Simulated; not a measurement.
Geometry relaxation, with input and output: Sr$_{8}$Ti$_{8}$O$_{23}$H (charge −1) (part 1 of 2)

System: Sr$_{8}$Ti$_{8}$O$_{23}$H (defect cell, 40 atoms in the cell, total charge −1).
Method: DFT, PBEsol, PAW, plane waves.

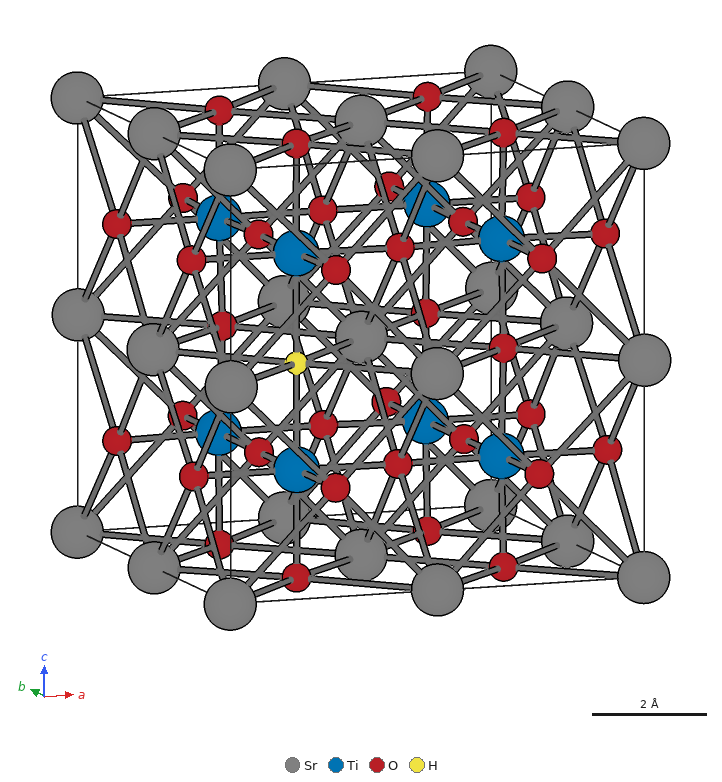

**Figure 1.** The input geometry (ball-and-stick view of the cell of the calculation, seen slightly off an axis).

## Input
```yaml
crystal:
  lattice:
    - [7.782821, 0.000000, 0.000000]
    - [0.000000, 7.782821, 0.000000]
    - [0.000000, 0.000000, 7.782821]
  atoms:
    - { symbol: Sr, position: [0.998506, 0.000121, 0.998773] }
    - { symbol: Sr, position: [0.002187, 0.003572, 0.498529] }
    - { symbol: Sr, position: [0.000263, 0.501732, 0.999152] }
    - { symbol: Sr, position: [0.997051, 0.500641, 0.501993] }
    - { symbol: Sr, position: [0.497978, 0.995100, 0.001732] }
    - { symbol: Sr, position: [0.499736, 0.001445, 0.498940] }
    - { symbol: Sr, position: [0.500306, 0.500475, 0.997325] }
    - { symbol: Sr, position: [0.501202, 0.500996, 0.499461] }
    - { symbol: Ti, position: [0.249664, 0.244851, 0.252266] }
    - { symbol: Ti, position: [0.252450, 0.255593, 0.749252] }
    - { symbol: Ti, position: [0.247237, 0.749028, 0.254770] }
    - { symbol: Ti, position: [0.248015, 0.749147, 0.749099] }
    - { symbol: Ti, position: [0.747839, 0.254223, 0.252136] }
    - { symbol: Ti, position: [0.748093, 0.252795, 0.752598] }
    - { symbol: Ti, position: [0.749227, 0.752941, 0.249771] }
    - { symbol: Ti, position: [0.751160, 0.748274, 0.750055] }
    - { symbol: O, position: [0.253621, 0.256072, 0.001790] }
    - { symbol: O, position: [0.248373, 0.746707, 0.996724] }
    - { symbol: O, position: [0.256659, 0.747535, 0.500323] }
    - { symbol: O, position: [0.751823, 0.249141, 0.997237] }
    - { symbol: O, position: [0.752524, 0.251332, 0.501297] }
    - { symbol: O, position: [0.750790, 0.743963, 0.997991] }
    - { symbol: O, position: [0.749140, 0.751299, 0.498471] }
    - { symbol: O, position: [0.004286, 0.253317, 0.250591] }
    - { symbol: O, position: [0.998393, 0.252357, 0.749126] }
    - { symbol: O, position: [0.003153, 0.751977, 0.249778] }
    - { symbol: O, position: [0.002325, 0.750431, 0.749469] }
    - { symbol: O, position: [0.497601, 0.253263, 0.249240] }
    - { symbol: O, position: [0.500716, 0.248241, 0.747920] }
    - { symbol: O, position: [0.501137, 0.750349, 0.255984] }
    - { symbol: O, position: [0.497950, 0.745664, 0.751464] }
    - { symbol: O, position: [0.252537, 0.997968, 0.251746] }
    - { symbol: O, position: [0.254067, 0.999290, 0.752960] }
    - { symbol: O, position: [0.252066, 0.497837, 0.250597] }
    - { symbol: O, position: [0.252185, 0.500694, 0.751807] }
    - { symbol: O, position: [0.747273, 0.003611, 0.252155] }
    - { symbol: O, position: [0.753932, 0.002795, 0.748182] }
    - { symbol: O, position: [0.749583, 0.502779, 0.249500] }
    - { symbol: O, position: [0.746347, 0.499280, 0.750847] }
    - { symbol: H, position: [0.250094, 0.246950, 0.497747] }
  symmetry: { detect: false }
kpoints:
  mp_grid: { grid: [1, 1, 1], shift: [0.25, 0.25, 0.25] }
hamiltonian:
  xc: pbesol
total_charge: -1
scf:
  occupations: { method: fermi_dirac, width: 0.01 }
relax:
  f_tol: 0.03
  max_steps: 80
  escape_saddle: false
  adjacent_minimum: "off"
output:
  forces: true
  eigenvalues: true
  populations: true
  charged_corrections: { epsilon: 300 }
```

Run on 8 threads of Arm Neoverse-V2, 18 GiB of memory available, shared host.

Launched with:
```bash
dft run in.yaml --threads 8 --pin off --max-ram 17100MiB --runs-dir r --events-out ev --progress --plain
```

## Log
```
Pseudopotentials: kind: paw
Functional definition: PBEsol
  exchange = pbesol_x
  correlation = pbesol_c
Crystal: 40 atoms, lattice volume = 471.423 Å³
Basis set: ecut = 420 eV, 9171 PW (Γ), exchange–correlation on 108×108×108 points (8 copies of the dense FFT grid, shifted against one another)
Bands: 198, of which v1, the nominal top of the filled ones, is band 158 counted from 1 (157 counted from 0)
Symmetry: 1 space group operations
k-points: 1
Non-local potential: Sr, projectors of the file, l = 0: 3, l = 1: 2, l = 2: 2
Non-local potential: Ti, projectors of the file, l = 0: 3, l = 1: 2, l = 2: 3, l = 3: 1
Non-local potential: O, projectors of the file, l = 0: 2, l = 1: 2, l = 2: 1
Non-local potential: H, projectors of the file, l = 0: 2, l = 1: 1
PAW form: soft (Blöchl's): semilocal exchange-correlation on the pseudo side does not see the compensation charge
PAW frozen core: Sr, regenerated for the run's functional, and the local potential with it (the file was generated under x = pbe(κ = 0.804, μ = 0.2195149727645171), c = pbe(β = 0.06672455060314922))
PAW frozen core: Ti, regenerated for the run's functional, and the local potential with it (the file was generated under x = pbe(κ = 0.804, μ = 0.2195149727645171), c = pbe(β = 0.06672455060314922))
PAW frozen core: O, regenerated for the run's functional, and the local potential with it (the file was generated under x = pbe(κ = 0.804, μ = 0.2195149727645171), c = pbe(β = 0.06672455060314922))
PAW one-centre angular grid: Sr, 110 points (default); XC on 64 Gauss nodes
PAW one-centre angular grid: Ti, 590 points (default); XC on 64 Gauss nodes
PAW one-centre angular grid: O, 110 points (default); XC on 64 Gauss nodes
PAW one-centre angular grid: H, 110 points (default); XC on 64 Gauss nodes
Initial density: superposition of atomic densities (neutral atoms scaled as one to the charged cell's electrons: chi_scale 0, normalization atom), corrected by the library's trained network
Initial wavefunctions: pseudopotential atomic-orbital guess
Functional: x = pbesol(κ = 0.804, μ = 0.12345679012345678), c = pbesol(β = 0.046)
SCF iter   1: F=—  HF=-60698.532534 eV  |F-HF|=—  |Δ(HF+E_count)|=         —  Δρ=2.85e-2  dr2=4.36e0  ethr=1.77e-3  ⟨swp⟩=7.0  Hψ=877  notcnv=0  defer=11
preconditioner: auto → Resta (q_TF=auto, 2.552 Å⁻¹)  ε∞=5.6  [insulator: Δε(μ)=0.060 eV  Ē_g=12.237 eV  σ=0.010 eV  W_gap=0.90  n_scr=122 (ndim 8)  ℏωp=26.3 eV  f_vac=0.000  D(μ)=18.29/eV (n_scr^D=146)  ε∞_Penn≈5.6]
SCF iter   2: F=—  HF=-60697.869064 eV  |F-HF|=—  |Δ(HF+E_count)|=   6.63e-1  Δρ=8.83e-3  dr2=5.57e-1  ethr=1.38e-3  ⟨swp⟩=3.0  Hψ=304  notcnv=0  defer=33
preconditioner: auto → Kerker (q_TF=auto, 2.552 Å⁻¹)  [metal: Δε(μ)=0.018 eV  Ē_g=12.312 eV  σ=0.010 eV  W_gap=0.41  n_scr=122 (ndim 8)  ℏωp=26.3 eV  f_vac=0.000  D(μ)=83.02/eV (n_scr^D=1364)]
SCF iter   3: F=—  HF=-60697.816431 eV  |F-HF|=—  |Δ(HF+E_count)|=   5.26e-2  Δρ=5.70e-3  dr2=1.74e-1  ethr=1.76e-4  ⟨swp⟩=2.0  Hψ=233  notcnv=0  defer=33
SCF iter   4: F=—  HF=-60697.805330 eV  |F-HF|=—  |Δ(HF+E_count)|=   1.11e-2  Δρ=2.63e-3  dr2=3.94e-2  ethr=5.49e-5  ⟨swp⟩=2.0  Hψ=170  notcnv=0  defer=33
SCF iter   5: F=—  HF=-60697.801919 eV  |F-HF|=—  |Δ(HF+E_count)|=   3.41e-3  Δρ=1.75e-3  dr2=1.74e-2  ethr=1.25e-5  ⟨swp⟩=2.0  Hψ=173  notcnv=0  defer=33
SCF iter   6: F=—  HF=-60697.799784 eV  |F-HF|=—  |Δ(HF+E_count)|=   2.14e-3  Δρ=6.48e-4  dr2=3.01e-3  ethr=5.51e-6  ⟨swp⟩=2.0  Hψ=203  notcnv=0  defer=33
SCF iter   7: F=—  HF=-60697.799416 eV  |F-HF|=—  |Δ(HF+E_count)|=   3.68e-4  Δρ=3.33e-4  dr2=9.20e-4  ethr=9.53e-7  ⟨swp⟩=2.0  Hψ=167  notcnv=0  defer=33
SCF iter   8: F=—  HF=-60697.799295 eV  |F-HF|=—  |Δ(HF+E_count)|=   1.21e-4  Δρ=1.38e-4  dr2=1.58e-4  ethr=2.91e-7  ⟨swp⟩=2.0  Hψ=168  notcnv=0  defer=33
SCF iter   9: F=—  HF=-60697.799269 eV  |F-HF|=—  |Δ(HF+E_count)|=   2.61e-5  Δρ=7.56e-5  dr2=3.88e-5  ethr=5.00e-8  ⟨swp⟩=2.0  Hψ=167  notcnv=0  defer=33
SCF iter  10: F=-60697.799253 eV  HF=-60697.799263 eV  |F-HF|=9.33e-6  |Δ(HF+E_count)|=   6.53e-6  Δρ=3.21e-5  dr2=1.19e-5  ethr=7.12e-9  ⟨swp⟩=15.0  Hψ=1241  notcnv=0
SCF 1 converged in 10 iterations: F = -60697.799253 eV  dr2 = 1.19e-5
  greatest PAW one-centre occupation: 0.999 electrons in one spin orbital (limit 2), on the Ti atom at site 13 (counted from 0), in its partial waves of l = 0
relax step   1: F+E_penalty+E_count = -60697.79925330 eV  Δ(F+E_penalty+E_count) = +0.000e0 eV  max|allowed force component| = 2.549e0 eV/Å  Δτ_max = 0.0000 Å  (10 SCF iters, dr2 threshold 2.25e-5 eV, accepted)
Initial density: handed on by an earlier stage of this run
Initial wavefunctions: those handed on with the density
iter 1 solved again at ethr=2.45e-3 eV; its pass at ethr=3.10e-3 eV (dr2=7.75e0 eV) is discarded
SCF iter   1: F=—  HF=-60698.999248 eV  |F-HF|=—  |Δ(HF+E_count)|=         —  Δρ=2.39e-2  dr2=7.74e0  ethr=2.45e-3  ⟨swp⟩=1.0  Hψ=645  notcnv=0  defer=25
preconditioner: auto → Kerker (q_TF=auto, 2.552 Å⁻¹)  [metal: Δε(μ)=0.016 eV  Ē_g=12.486 eV  σ=0.010 eV  W_gap=0.39  n_scr=122 (ndim 8)  ℏωp=26.3 eV  f_vac=0.000  D(μ)=85.01/eV (n_scr^D=1502)]
SCF iter   2: F=—  HF=-60698.409622 eV  |F-HF|=—  |Δ(HF+E_count)|=   5.90e-1  Δρ=1.03e-2  dr2=2.22e0  ethr=2.45e-3  ⟨swp⟩=3.0  Hψ=403  notcnv=0  defer=32
preconditioner: auto → Resta (q_TF=auto, 2.552 Å⁻¹)  ε∞=5.4  [insulator: Δε(μ)=0.028 eV  Ē_g=12.477 eV  σ=0.010 eV  W_gap=0.61  n_scr=122 (ndim 8)  ℏωp=26.3 eV  f_vac=0.000  D(μ)=63.48/eV (n_scr^D=948)  ε∞_Penn≈5.4]
SCF iter   3: F=—  HF=-60698.255396 eV  |F-HF|=—  |Δ(HF+E_count)|=   1.54e-1  Δρ=1.49e-2  dr2=1.76e0  ethr=7.03e-4  ⟨swp⟩=3.0  Hψ=260  notcnv=0  defer=33
SCF iter   4: F=—  HF=-60698.143874 eV  |F-HF|=—  |Δ(HF+E_count)|=   1.12e-1  Δρ=4.61e-3  dr2=6.34e-2  ethr=5.58e-4  ⟨swp⟩=3.0  Hψ=248  notcnv=0  defer=26
SCF iter   5: F=—  HF=-60698.135222 eV  |F-HF|=—  |Δ(HF+E_count)|=   8.65e-3  Δρ=3.48e-3  dr2=8.39e-2  ethr=2.01e-5  ⟨swp⟩=3.0  Hψ=222  notcnv=0  defer=26
SCF iter   6: F=—  HF=-60698.131357 eV  |F-HF|=—  |Δ(HF+E_count)|=   3.87e-3  Δρ=2.11e-3  dr2=3.92e-2  ethr=2.01e-5  ⟨swp⟩=5.0  Hψ=187  notcnv=0  defer=26
SCF iter   7: F=—  HF=-60698.129347 eV  |F-HF|=—  |Δ(HF+E_count)|=   2.01e-3  Δρ=5.93e-4  dr2=2.26e-3  ethr=1.24e-5  ⟨swp⟩=6.0  Hψ=222  notcnv=0  defer=26
relax step   2: F+E_penalty+E_count = -60698.12917757 eV  Δ(F+E_penalty+E_count) = -3.299e-1 eV  max|allowed force component| = 1.278e0 eV/Å  Δτ_max = 0.1950 Å  (10 SCF iters, dr2 threshold 1.00e-4 eV, accepted)
preconditioner: auto → Resta (q_TF=auto, 2.552 Å⁻¹)  ε∞=5.4  [insulator: Δε(μ)=0.029 eV  Ē_g=12.463 eV  σ=0.010 eV  W_gap=0.62  n_scr=122 (ndim 8)  ℏωp=26.3 eV  f_vac=0.000  D(μ)=61.92/eV (n_scr^D=924)  ε∞_Penn≈5.4]
relax step   3: F+E_penalty+E_count = -60698.39340242 eV  Δ(F+E_penalty+E_count) = -2.642e-1 eV  max|allowed force component| = 4.768e-1 eV/Å  Δτ_max = 0.2000 Å  (9 SCF iters, dr2 threshold 1.00e-4 eV, accepted)
preconditioner: auto → Resta (q_TF=auto, 2.552 Å⁻¹)  ε∞=5.4  [insulator: Δε(μ)=0.024 eV  Ē_g=12.461 eV  σ=0.010 eV  W_gap=0.54  n_scr=122 (ndim 8)  ℏωp=26.3 eV  f_vac=0.000  D(μ)=78.55/eV (n_scr^D=1356)  ε∞_Penn≈5.4]
relax step   4: F+E_penalty+E_count = -60698.42027179 eV  Δ(F+E_penalty+E_count) = -2.687e-2 eV  max|allowed force component| = 1.060e-1 eV/Å  Δτ_max = 0.1130 Å  (7 SCF iters, dr2 threshold 3.16e-5 eV, accepted)
preconditioner: auto → Resta (q_TF=auto, 2.552 Å⁻¹)  ε∞=5.4  [insulator: Δε(μ)=0.026 eV  Ē_g=12.456 eV  σ=0.010 eV  W_gap=0.57  n_scr=122 (ndim 8)  ℏωp=26.3 eV  f_vac=0.000  D(μ)=75.76/eV (n_scr^D=1236)  ε∞_Penn≈5.4]
relax step   5: F+E_penalty+E_count = -60698.42614672 eV  Δ(F+E_penalty+E_count) = -5.875e-3 eV  max|allowed force component| = 5.197e-2 eV/Å  Δτ_max = 0.0602 Å  (9 SCF iters, accepted)
preconditioner: auto → Resta (q_TF=auto, 2.552 Å⁻¹)  ε∞=5.4  [insulator: Δε(μ)=0.026 eV  Ē_g=12.455 eV  σ=0.010 eV  W_gap=0.58  n_scr=122 (ndim 8)  ℏωp=26.3 eV  f_vac=0.000  D(μ)=74.79/eV (n_scr^D=1236)  ε∞_Penn≈5.4]
relax step   6: F+E_penalty+E_count = -60698.42926296 eV  Δ(F+E_penalty+E_count) = -3.116e-3 eV  max|allowed force component| = 5.230e-2 eV/Å  Δτ_max = 0.0224 Å  (9 SCF iters, accepted)
preconditioner: auto → Resta (q_TF=auto, 2.552 Å⁻¹)  ε∞=5.5  [insulator: Δε(μ)=0.027 eV  Ē_g=12.453 eV  σ=0.010 eV  W_gap=0.58  n_scr=122 (ndim 8)  ℏωp=26.3 eV  f_vac=0.000  D(μ)=75.67/eV (n_scr^D=1236)  ε∞_Penn≈5.5]
relax step   7: F+E_penalty+E_count = -60698.43356390 eV  Δ(F+E_penalty+E_count) = -4.301e-3 eV  max|allowed force component| = 6.028e-2 eV/Å  Δτ_max = 0.0266 Å  (9 SCF iters, accepted)
preconditioner: auto → Resta (q_TF=auto, 2.552 Å⁻¹)  ε∞=5.5  [insulator: Δε(μ)=0.028 eV  Ē_g=12.450 eV  σ=0.010 eV  W_gap=0.60  n_scr=122 (ndim 8)  ℏωp=26.3 eV  f_vac=0.000  D(μ)=73.29/eV (n_scr^D=1212)  ε∞_Penn≈5.5]
relax step   8: F+E_penalty+E_count = -60698.43584742 eV  Δ(F+E_penalty+E_count) = -2.284e-3 eV  max|allowed force component| = 3.920e-2 eV/Å  Δτ_max = 0.0221 Å  (7 SCF iters, dr2 threshold 3.63e-6 eV, accepted)
preconditioner: auto → Resta (q_TF=auto, 2.552 Å⁻¹)  ε∞=5.5  [insulator: Δε(μ)=0.031 eV  Ē_g=12.449 eV  σ=0.010 eV  W_gap=0.64  n_scr=122 (ndim 8)  ℏωp=26.3 eV  f_vac=0.000  D(μ)=67.92/eV (n_scr^D=1044)  ε∞_Penn≈5.5]
relax step   9: F+E_penalty+E_count = -60698.44523506 eV  Δ(F+E_penalty+E_count) = -9.388e-3 eV  max|allowed force component| = 1.280e-1 eV/Å  Δτ_max = 0.0385 Å  (9 SCF iters, accepted)
preconditioner: auto → Resta (q_TF=auto, 2.552 Å⁻¹)  ε∞=5.5  [insulator: Δε(μ)=0.033 eV  Ē_g=12.419 eV  σ=0.010 eV  W_gap=0.68  n_scr=122 (ndim 8)  ℏωp=26.3 eV  f_vac=0.000  D(μ)=55.05/eV (n_scr^D=750)  ε∞_Penn≈5.5]
relax step  10: F+E_penalty+E_count = -60698.43096467 eV  Δ(F+E_penalty+E_count) = +1.427e-2 eV  max|allowed force component| = 4.644e-1 eV/Å  Δτ_max = 0.1510 Å  (8 SCF iters, dr2 threshold 6.93e-6 eV, rejected (line search))
preconditioner: auto → Resta (q_TF=auto, 2.552 Å⁻¹)  ε∞=5.5  [insulator: Δε(μ)=0.031 eV  Ē_g=12.429 eV  σ=0.010 eV  W_gap=0.65  n_scr=122 (ndim 8)  ℏωp=26.3 eV  f_vac=0.000  D(μ)=61.92/eV (n_scr^D=924)  ε∞_Penn≈5.5]
relax step  11: F+E_penalty+E_count = -60698.45942498 eV  Δ(F+E_penalty+E_count) = -1.419e-2 eV  max|allowed force component| = 1.370e-1 eV/Å  Δτ_max = 0.0491 Å  (10 SCF iters, accepted)
preconditioner: auto → Resta (q_TF=auto, 2.552 Å⁻¹)  ε∞=5.5  [insulator: Δε(μ)=0.041 eV  Ē_g=12.415 eV  σ=0.010 eV  W_gap=0.77  n_scr=122 (ndim 8)  ℏωp=26.3 eV  f_vac=0.000  D(μ)=41.44/eV (n_scr^D=484)  ε∞_Penn≈5.5]
relax step  12: F+E_penalty+E_count = -60698.44948359 eV  Δ(F+E_penalty+E_count) = +9.941e-3 eV  max|allowed force component| = 2.316e-1 eV/Å  Δτ_max = 0.0986 Å  (8 SCF iters, dr2 threshold 1.88e-5 eV, rejected (line search))
preconditioner: auto → Resta (q_TF=auto, 2.552 Å⁻¹)  ε∞=5.5  [insulator: Δε(μ)=0.027 eV  Ē_g=12.409 eV  σ=0.010 eV  W_gap=0.59  n_scr=122 (ndim 8)  ℏωp=26.3 eV  f_vac=0.000  D(μ)=68.05/eV (n_scr^D=1044)  ε∞_Penn≈5.5]
relax step  13: F+E_penalty+E_count = -60698.47541493 eV  Δ(F+E_penalty+E_count) = -1.599e-2 eV  max|allowed force component| = 4.468e-2 eV/Å  Δτ_max = 0.0493 Å  (10 SCF iters, accepted)
preconditioner: auto → Resta (q_TF=auto, 2.552 Å⁻¹)  ε∞=5.5  [insulator: Δε(μ)=0.036 eV  Ē_g=12.407 eV  σ=0.010 eV  W_gap=0.71  n_scr=122 (ndim 8)  ℏωp=26.3 eV  f_vac=0.000  D(μ)=51.22/eV (n_scr^D=738)  ε∞_Penn≈5.5]
relax step  14: F+E_penalty+E_count = -60698.48513929 eV  Δ(F+E_penalty+E_count) = -9.724e-3 eV  max|allowed force component| = 6.239e-2 eV/Å  Δτ_max = 0.0500 Å  (10 SCF iters, accepted)
preconditioner: auto → Resta (q_TF=auto, 2.552 Å⁻¹)  ε∞=5.5  [insulator: Δε(μ)=0.062 eV  Ē_g=12.391 eV  σ=0.010 eV  W_gap=0.91  n_scr=122 (ndim 8)  ℏωp=26.3 eV  f_vac=0.000  D(μ)=17.24/eV (n_scr^D=146)  ε∞_Penn≈5.5]
relax step  15: F+E_penalty+E_count = -60698.47887364 eV  Δ(F+E_penalty+E_count) = +6.266e-3 eV  max|allowed force component| = 1.630e-1 eV/Å  Δτ_max = 0.0746 Å  (9 SCF iters, rejected (line search))
preconditioner: auto → Resta (q_TF=auto, 2.552 Å⁻¹)  ε∞=5.5  [insulator: Δε(μ)=0.040 eV  Ē_g=12.390 eV  σ=0.010 eV  W_gap=0.77  n_scr=122 (ndim 8)  ℏωp=26.3 eV  f_vac=0.000  D(μ)=41.86/eV (n_scr^D=484)  ε∞_Penn≈5.5]
relax step  16: F+E_penalty+E_count = -60698.49284895 eV  Δ(F+E_penalty+E_count) = -7.710e-3 eV  max|allowed force component| = 7.601e-2 eV/Å  Δτ_max = 0.0373 Å  (9 SCF iters, accepted)
preconditioner: auto → Resta (q_TF=auto, 2.552 Å⁻¹)  ε∞=5.5  [insulator: Δε(μ)=0.067 eV  Ē_g=12.392 eV  σ=0.010 eV  W_gap=0.93  n_scr=122 (ndim 8)  ℏωp=26.3 eV  f_vac=0.000  D(μ)=13.58/eV (n_scr^D=80)  ε∞_Penn≈5.5]
relax step  17: F+E_penalty+E_count = -60698.50081539 eV  Δ(F+E_penalty+E_count) = -7.966e-3 eV  max|allowed force component| = 6.530e-2 eV/Å  Δτ_max = 0.0374 Å  (6 SCF iters, dr2 threshold 5.78e-6 eV, accepted)
preconditioner: auto → Resta (q_TF=auto, 2.552 Å⁻¹)  ε∞=5.5  [insulator: Δε(μ)=0.074 eV  Ē_g=12.392 eV  σ=0.010 eV  W_gap=0.95  n_scr=122 (ndim 8)  ℏωp=26.3 eV  f_vac=0.000  D(μ)=10.25/eV (n_scr^D=80)  ε∞_Penn≈5.5]
relax step  18: F+E_penalty+E_count = -60698.50662213 eV  Δ(F+E_penalty+E_count) = -5.807e-3 eV  max|allowed force component| = 1.622e-1 eV/Å  Δτ_max = 0.0550 Å  (7 SCF iters, dr2 threshold 3.15e-6 eV, accepted)
preconditioner: auto → Resta (q_TF=auto, 2.552 Å⁻¹)  ε∞=5.5  [insulator: Δε(μ)=0.115 eV  Ē_g=12.384 eV  σ=0.010 eV  W_gap=0.99  n_scr=122 (ndim 8)  ℏωp=26.3 eV  f_vac=0.000  D(μ)=1.32/eV (n_scr^D=0)  ε∞_Penn≈5.5]
relax step  19: F+E_penalty+E_count = -60698.53424091 eV  Δ(F+E_penalty+E_count) = -2.762e-2 eV  max|allowed force component| = 6.222e-2 eV/Å  Δτ_max = 0.0844 Å  (6 SCF iters, dr2 threshold 1.94e-5 eV, accepted)
preconditioner: auto → Resta (q_TF=auto, 2.552 Å⁻¹)  ε∞=5.5  [insulator: Δε(μ)=0.098 eV  Ē_g=12.382 eV  σ=0.010 eV  W_gap=0.98  n_scr=122 (ndim 8)  ℏωp=26.3 eV  f_vac=0.000  D(μ)=3.27/eV (n_scr^D=6)  ε∞_Penn≈5.5]
relax step  20: F+E_penalty+E_count = -60698.53261283 eV  Δ(F+E_penalty+E_count) = +1.628e-3 eV  max|allowed force component| = 1.210e-1 eV/Å  Δτ_max = 0.0698 Å  (8 SCF iters, rejected (line search))
preconditioner: auto → Resta (q_TF=auto, 2.552 Å⁻¹)  ε∞=5.5  [insulator: Δε(μ)=0.102 eV  Ē_g=12.380 eV  σ=0.010 eV  W_gap=0.99  n_scr=122 (ndim 8)  ℏωp=26.3 eV  f_vac=0.000  D(μ)=2.60/eV (n_scr^D=6)  ε∞_Penn≈5.5]
relax step  21: F+E_penalty+E_count = -60698.54003135 eV  Δ(F+E_penalty+E_count) = -5.790e-3 eV  max|allowed force component| = 2.359e-2 eV/Å  Δτ_max = 0.0339 Å  (7 SCF iters, accepted)
preconditioner: auto → Resta (q_TF=auto, 2.552 Å⁻¹)  ε∞=5.5  [insulator: Δε(μ)=0.110 eV  Ē_g=12.375 eV  σ=0.010 eV  W_gap=0.99  n_scr=122 (ndim 8)  ℏωp=26.3 eV  f_vac=0.000  D(μ)=1.80/eV (n_scr^D=6)  ε∞_Penn≈5.5]
relax step  22: F+E_penalty+E_count = -60698.54076751 eV  Δ(F+E_penalty+E_count) = -7.362e-4 eV  max|allowed force component| = 7.072e-2 eV/Å  Δτ_max = 0.0386 Å  (7 SCF iters, accepted)
preconditioner: auto → Resta (q_TF=auto, 2.552 Å⁻¹)  ε∞=5.5  [insulator: Δε(μ)=0.122 eV  Ē_g=12.382 eV  σ=0.010 eV  W_gap=1.00  n_scr=122 (ndim 8)  ℏωp=26.3 eV  f_vac=0.000  D(μ)=1.00/eV (n_scr^D=0)  ε∞_Penn≈5.5]
```
